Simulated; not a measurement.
# NiO (zincblende): which electronic and magnetic state is lowest

Task: compare starts of the moments and shells of NiO (zincblende) at a fixed cell. The start comes from a prototype table, not from a measured structure.

Method: DFT PBE, scalar-relativistic, plane waves, PAW.

1 further run of the same task is left out (it didn't finish). Runs told in other sessions of the task aren't counted.

## Step 1: Starting point

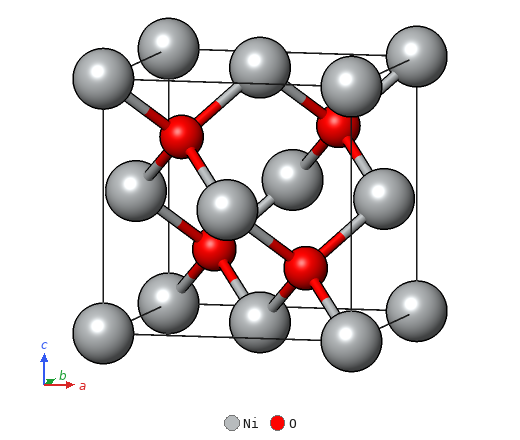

Start, viewed slightly off an axis; nickel light grey, oxygen red. Atoms on the faces are drawn again on the opposite ones. The cell drawn here is the conventional one.

As a file:

```xyz
2
Lattice="0.0000 2.2410 2.2410 2.2410 0.0000 2.2410 2.2410 2.2410 0.0000" Properties=species:S:1:pos:R:3 pbc="T T T"
Ni    0.0000    0.0000    0.0000
O     1.1205    1.1205    1.1205
```

This cell comes from an earlier session at PBE: 11.254 Å³/atom at -0.01 GPa, on a 12×12×12 mesh, a metal on this mesh, spin moments in the atoms' spheres Ni 1.47; O 0.37 μB.

## Step 2: No spin polarisation

The input, input.yaml:

```yaml
crystal:
  lattice:
    - [0.0, 2.2409531277, 2.2409531277]
    - [2.2409531277, 0.0, 2.2409531277]
    - [2.2409531277, 2.2409531277, 0.0]
  atoms:
    - { symbol: Ni, position: [0.0, 0.0, 0.0] }
    - { symbol: O, position: [0.25, 0.25, 0.25] }
basis:
  ecutwfc: 420
  ecutrho_ratio: 4
kpoints:
  mp_grid: { grid: [12, 12, 12] }
hamiltonian:
  xc: pbe
scf:
  occupations: { method: gaussian, width: 0.05 }
output:
  forces: true
  stress: true
  eigenvalues: true
```

Command:

```bash
$ dft run input.yaml --threads 2 --pin off --max-ram 2662MiB --backend cpu --events-out ev --progress --plain --runs-dir out
```

Output (excerpt; [...] marks lines left out):

```text
Warning: RAYON_NUM_THREADS=2 ignored (pool sized by the plan → 2); use --threads N
[...]
Pseudopotentials: kind: paw
Pseudopotential: Ni, paw, valence charge 18, recommended cutoff 420 eV (normal), Ni.paw
Pseudopotential: O, paw, valence charge 6, recommended cutoff 420 eV (normal), O.paw
Functional definition: PBE
[...]
Crystal: 2 atoms, lattice volume = 22.508 Å³
Basis set: ecut = 420 eV, 459 PW (Γ), exchange–correlation on 48×48×48 points (8 copies of the dense FFT grid, shifted against one another)
Bands: 16, of which v1, the nominal top of the filled ones, is band 12 counted from 1 (11 counted from 0)
Symmetry: 24 space group operations
Space group: F-43m (ITA 216), of the structure as read, at distance tolerance 2.8e-5 Å
k-points: 72 of 1728 (time reversal used)
[...]
SCF iter   1: F=—  HF=-6405.643590 eV  |F-HF|=—  |Δ(HF+E_count)|=         —  Δρ=4.58e-3  dr2=4.63e-3  ethr=1.77e-3  ⟨swp⟩=5.8  Hψ=5180  notcnv=0
[...]
SCF iter   7: F=-6405.644022 eV  HF=-6405.644022 eV  |F-HF|=9.15e-10  |Δ(HF+E_count)|=   1.27e-9  Δρ=2.06e-6  dr2=6.25e-10  ethr=4.17e-10  ⟨swp⟩=5.6  Hψ=5268  notcnv=0
[...]
SCF converged after 7 iterations
Free energy (F): -6405.644022 eV
[...]
E sigma→0 (E₀):  -6405.641777 eV
Entropy (-TS):   -0.004490 eV (-2.245 meV/atom)
Fermi energy:    10.844384 eV
[...]
--- Forces (eV/Å), atoms counted from 1 ---
  atom   1  Ni    -0.00000000     0.00000000     0.00000000
  atom   2  O      0.00000000    -0.00000000    -0.00000000
[...]
--- Stress (GPa, compression-positive) ---
       -5.432215       0.000000       0.000000
       -0.000000      -5.432215      -0.000000
       -0.000000      -0.000000      -5.432215
  P = ⅓ Tr σ = -5.4322 GPa (-54.322 kbar)
--- Band table (eV; the first three rows and the last of 72) ---
  k-point 0: bands = ["-92.4466", "-52.8531", "-52.8531", "-52.8531", "-9.0812", "5.2874", "5.2874", "5.2874", "9.2814", "9.2814", "11.3710", "11.8883", "11.8883", "11.8883", "25.2863", "25.2864"]
[...]
```

It took 1.9 s on 2 threads of Arm Neoverse V1, shared host; peak memory 0.3 GiB.

In short: volume 11.254 Å³/atom, pressure -5.43 GPa, a metal on this mesh.

## Step 3: Antiferromagnetic, doubled cell, propagation vector (0, 0, 1/2)

The input, input.yaml:

```yaml
crystal:
  lattice:
    - [0.0, 2.2409531277, 2.2409531277]
    - [2.2409531277, 0.0, 2.2409531277]
    - [4.4819062554, 4.4819062554, 0.0]
  atoms:
    - { symbol: Ni, position: [0.0, 0.0, 0.0], spin: 2.0 }
    - { symbol: O, position: [0.25, 0.25, 0.125] }
    - { symbol: Ni, position: [0.0, 0.0, 0.5], spin: -2.0 }
    - { symbol: O, position: [0.25, 0.25, 0.625] }
basis:
  ecutwfc: 420
  ecutrho_ratio: 4
kpoints:
  mp_grid: { grid: [12, 12, 6] }
hamiltonian:
  xc: pbe
scf:
  occupations: { method: gaussian, width: 0.05 }
output:
  forces: true
  stress: true
  eigenvalues: true
  populations: true
  write_density: true
  write_potential: true
  elf: true
  volumetric_format: npy
magnetization:
  spin_polarized: true
```

Command:

```bash
$ dft run input.yaml --threads 2 --pin off --max-ram 2662MiB --backend cpu --events-out ev --progress --plain --runs-dir out
```

Output (excerpt; [...] marks lines left out):

```text
Warning: RAYON_NUM_THREADS=2 ignored (pool sized by the plan → 2); use --threads N
[...]
Pseudopotentials: kind: paw
Pseudopotential: Ni, paw, valence charge 18, recommended cutoff 420 eV (normal), Ni.paw
Pseudopotential: O, paw, valence charge 6, recommended cutoff 420 eV (normal), O.paw
Functional definition: PBE
[...]
Crystal: 4 atoms, lattice volume = 45.015 Å³
Basis set: ecut = 420 eV, 893 PW (Γ), exchange–correlation on 48×48×90 points (8 copies of the dense FFT grid, shifted against one another)
Bands: 32, of which v1, the nominal top of the filled ones, is band 24 counted from 1 (23 counted from 0)
Symmetry: 6 space group operations
Space group: R3m (ITA 160), of the structure as read, at distance tolerance 3.6e-5 Å
Magnetic group: BNS 160.68 (UNI 1298), of the structure as read, at distance tolerance 3.6e-5 Å
k-points: 98 of 864 (time reversal used)
[...]
Starting moments: Σ|m| = 4 μB on 2 of 4 sites
Starting magnetic order: antiferromagnet; a translation exchanges its spin sublattices: spin-degenerate at every k-point
[...]
WARN: an SCF from ferromagnetic starting moments (-2.00, 0.00, -2.00, 0.00 Bohr magnetons, atom by atom) was not made, by what the run has read of turns of its moments that order reads lower: the deck asks for what bars it, or types moments that do (magnetization.spin_polarized, in the [...]
Per-site moments (μB) at R_I (Å): [(1.2104882432964006, 0.8005479641273373), (0.20812364888378881, 0.8005479641273373), (-1.2104405859373835, 0.8005479641273371), (-0.20812092512724284, 0.8005479641273371)]
Free energy (F): -12811.484607 eV
[...]
E sigma→0 (E₀):  -12811.481448 eV
Entropy (-TS):   -0.006316 eV (-1.579 meV/atom)
Fermi energy:    11.018241 eV
[...]
--- Forces (eV/Å), atoms counted from 1 ---
  atom   1  Ni    -0.06039357    -0.06039357     0.06039357
  atom   2  O      0.06032000     0.06032000    -0.06032000
  atom   3  Ni    -0.06037401    -0.06037401     0.06037401
  atom   4  O      0.06044705     0.06044705    -0.06044705
[...]
--- Stress (GPa, compression-positive) ---
       -1.200804       0.293794      -0.293794
        0.293794      -1.200804      -0.293794
       -0.293794      -0.293794      -1.200804
  P = ⅓ Tr σ = -1.2008 GPa (-12.008 kbar)
--- Band table (eV; the first three rows and the last of 196) ---
[...]
--- Löwdin populations: 4 sites ---
  site symbol       q [e]    m [muB]
     0     Ni     16.9571     1.2127
     1      O      6.8861     0.2736
     2     Ni     16.9572    -1.2126
     3      O      6.8861    -0.2736
  spilling = 0.006529 (of n_electrons = 48.000000)
```

Caution: the run may have ended on a state that is not the lowest.

It took 35 s on 2 threads of Arm Neoverse V1, shared host; peak memory 0.51 GiB.

Result: volume 11.254 Å³/atom, pressure -1.20 GPa, a metal on this mesh, spin moments in the atoms' spheres Ni 1.21, -1.21; O 0.21, -0.21 μB.

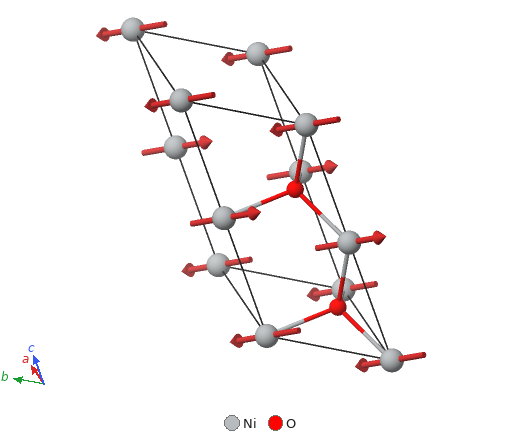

Spin moments on the atoms; the longest arrow is 1.21 μB, and the direction is arbitrary without spin–orbit coupling.

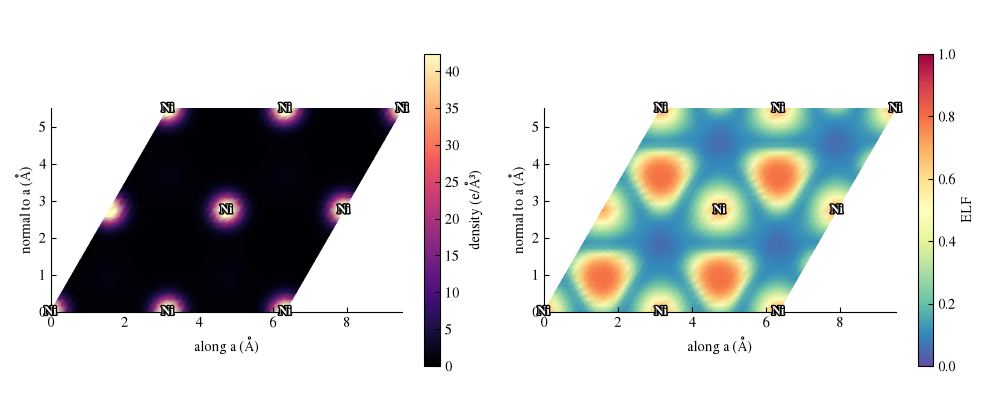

Density (left) and ELF (right) in a lattice plane of the grid's cell (edges 3.17 and 6.34 Å, at 0.000 of the third edge), which holds Ni. Only atoms in the plane are labelled; the density scale stops at 42.34 e/Å³. Both are smooth fields of the valence electrons: close to the nuclei they are not physical.

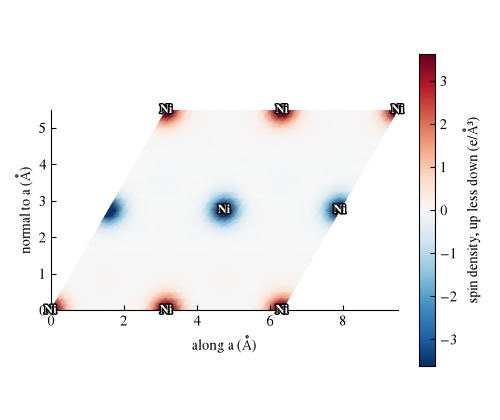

Spin density in a lattice plane of the grid's cell (edges 3.17 and 6.34 Å, at 0.000 of the third edge), which holds Ni.

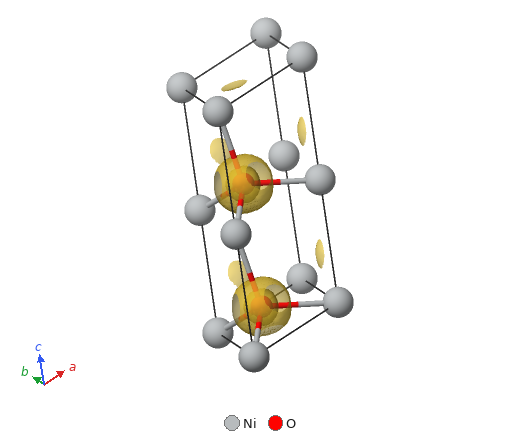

Surface of ELF = 0.76, drawn in one cell.

Outside the cores ELF peaks at 0.82 on the O–Ni line, 0.7 Å from O; 0.82 in the shell around O, 0.6 Å from O.

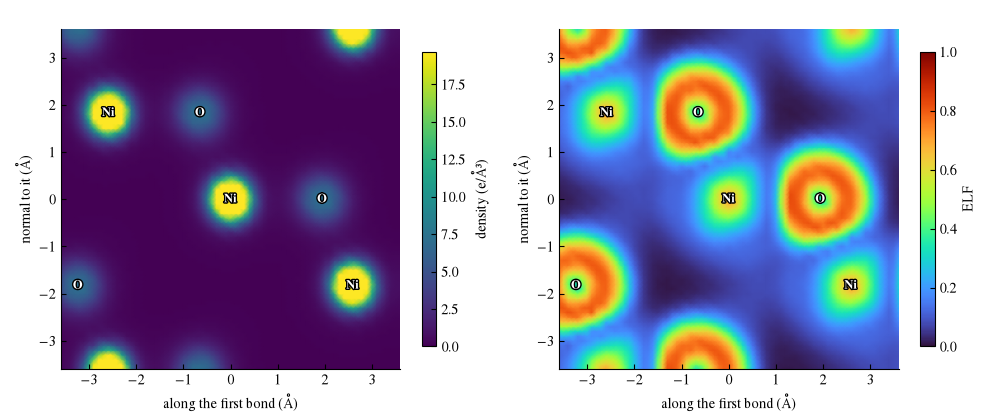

Density and ELF in the plane through atom 1 (Ni) and two of its nearest O neighbours; the density scale stops at 19.67 e/Å³.

## Step 4: Antiferromagnetic, doubled cell, propagation vector (0, 1/2, 1/2)

The input, input.yaml:

```yaml
crystal:
  lattice:
    - [0.0, 2.2409531277, 2.2409531277]
    - [4.4819062554, 2.2409531277, 2.2409531277]
    - [4.4819062554, 4.4819062554, 0.0]
  atoms:
    - { symbol: Ni, position: [0.0, 0.0, 0.0], spin: 2.0 }
    - { symbol: O, position: [0.25, 0.25, 0.0] }
    - { symbol: Ni, position: [0.0, 0.0, 0.5], spin: -2.0 }
    - { symbol: O, position: [0.25, 0.25, 0.5] }
basis:
  ecutwfc: 420
  ecutrho_ratio: 4
kpoints:
  mp_grid: { grid: [12, 12, 6] }
hamiltonian:
  xc: pbe
scf:
  occupations: { method: gaussian, width: 0.05 }
output:
  forces: true
  stress: true
  eigenvalues: true
  populations: true
magnetization:
  spin_polarized: true
```

Command:

```bash
$ dft run input.yaml --threads 2 --pin off --max-ram 2662MiB --backend cpu --events-out ev --progress --plain --runs-dir out
```

Output (excerpt; [...] marks lines left out):

```text
Warning: RAYON_NUM_THREADS=2 ignored (pool sized by the plan → 2); use --threads N
[...]
Pseudopotentials: kind: paw
Pseudopotential: Ni, paw, valence charge 18, recommended cutoff 420 eV (normal), Ni.paw
Pseudopotential: O, paw, valence charge 6, recommended cutoff 420 eV (normal), O.paw
Functional definition: PBE
[...]
Crystal: 4 atoms, lattice volume = 45.015 Å³
Basis set: ecut = 420 eV, 903 PW (Γ), FFT grids on a1, a2−a3, −a1+a2, exchange–correlation on 48×48×60 points (8 copies of the dense FFT grid, shifted against one another)
Bands: 32, of which v1, the nominal top of the filled ones, is band 24 counted from 1 (23 counted from 0)
Symmetry: 8 space group operations
Space group: P-4m2 (ITA 115), of the structure as read, at distance tolerance 3.6e-5 Å
Magnetic group: BNS 115.290 (UNI 950), of the structure as read, at distance tolerance 3.6e-5 Å
k-points: 100 of 864 (time reversal used)
[...]
Starting moments: Σ|m| = 4 μB on 2 of 4 sites
[...]
WARN: an SCF from ferromagnetic starting moments (-2.00, 0.00, -2.00, 0.00 Bohr magnetons, atom by atom) was not made, by what the run has read of turns of its moments that order reads lower: the deck asks for what bars it, or types moments that do (magnetization.spin_polarized, in the [...]
Per-site moments (μB) at R_I (Å): [(1.083863485006309, 0.8005479641273373), (-5.0405163833315e-17, 0.8005479641273373), (-1.083863485006309, 0.8005479641273373), (6.655511752213912e-17, 0.8005479641273373)]
Free energy (F): -12811.465420 eV
[...]
E sigma→0 (E₀):  -12811.463074 eV
Entropy (-TS):   -0.004691 eV (-1.173 meV/atom)
Fermi energy:    10.963811 eV
[...]
--- Forces (eV/Å), atoms counted from 1 ---
  atom   1  Ni     0.00000000     0.00000000    -0.00000000
  atom   2  O     -0.00000000     0.00000000     0.00000000
  atom   3  Ni     0.00000000     0.00000000    -0.00000000
  atom   4  O      0.00000000     0.00000000     0.00000000
[...]
--- Stress (GPa, compression-positive) ---
       -2.347860       0.000000       0.000000
        0.000000      -1.683712      -0.000000
        0.000000      -0.000000      -1.683712
  P = ⅓ Tr σ = -1.9051 GPa (-19.051 kbar)
--- Band table (eV; the first three rows and the last of 200) ---
[...]
--- Löwdin populations: 4 sites ---
  site symbol       q [e]    m [muB]
     0     Ni     16.9654     1.0980
     1      O      6.8785    -0.0000
     2     Ni     16.9654    -1.0980
     3      O      6.8785    -0.0000
  spilling = 0.006504 (of n_electrons = 48.000000)
```

Caution: the run may have ended on a state that is not the lowest.

Wall time 16 s (2 threads of Arm Neoverse V1, shared host); peak memory 0.52 GiB.

Result: volume 11.254 Å³/atom, pressure -1.91 GPa, no gap, spin moments in the atoms' spheres Ni 1.08, -1.08 μB.

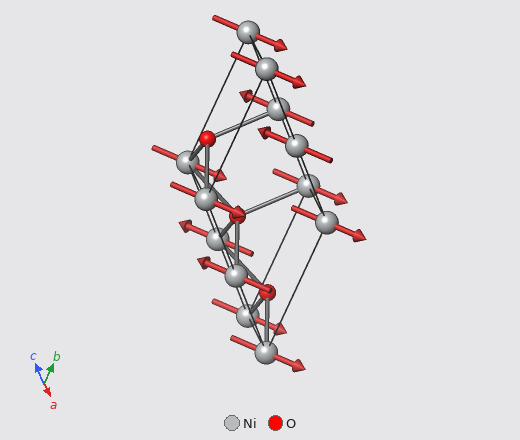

Spin moments on the atoms; the longest arrow is 1.08 μB, and the direction is arbitrary without spin–orbit coupling.

(Part 1 of 2 ends here.)
